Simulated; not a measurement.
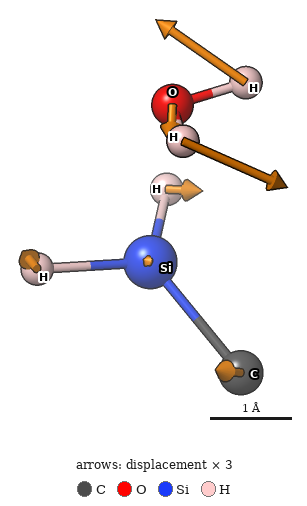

A relaxation of CH4OSi. The starting structure is drawn; orange arrows show the displacements, magnified 3 times. The two geometries are superimposed by the best rigid fit.

The picture is a ball-and-stick view, seen from a free direction.

These are results of an electronic-structure code, RKS PBE0-D4/def2-TZVP, not measurements. (force threshold 0.005 eV/Å; at most 200 steps)

**Describe the change and its energy.**

After 19 accepted moves (21 points after the start) the energy has fallen by 0.96 kcal/mol. Largest force component: 0.92 eV/Å at the start, 0.0037 eV/Å at the end. The line search rejected the trial steps at points 13, 15 of the run, counted from 0. The largest move after the best rigid fit is that of an H atom, 0.50 Å. By element the largest moves are H 0.50 Å, C 0.19 Å, O 0.19 Å, Si 0.04 Å. Near-neighbour distances that change, for instance: O–Si 2.389 → 2.292 Å, H–Si 1.505 → 1.482 Å, C–Si 1.800 → 1.781 Å, H–O 0.980 → 0.965 Å. Among the angles between lasting bonds that change: H–O–H 102.8° → 106.0°. Cost: 40 s on 2 threads of Arm Neoverse V1, on a shared host.

Limits of the set-up: the start holds two separate molecules, 2.4 Å apart at their closest, whose relative position is a soft coordinate.
